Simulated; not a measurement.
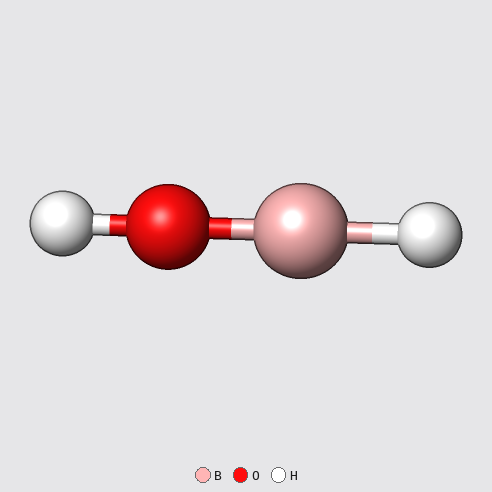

State: charge +1, singlet. The geometry was computed by an optimisation with PBE0-D4/def2-TZVP. No frequency run is at hand to confirm it as a minimum. Level of theory: RKS PBE0-D4/def2-TZVPP.

> Give the LUMO energy (Kohn–Sham orbital) at this level.

−7.59 eV.

> Give the HOMO energy (Kohn–Sham orbital) at this level.

−20.13 eV.

Timing: the PBE0-D4/def2-TZVPP run behind this (4 atoms in its input) took 0.45 s of wall time on 2 threads of Arm Neoverse V1. The host was shared, so the time is rough. The program was a development build.
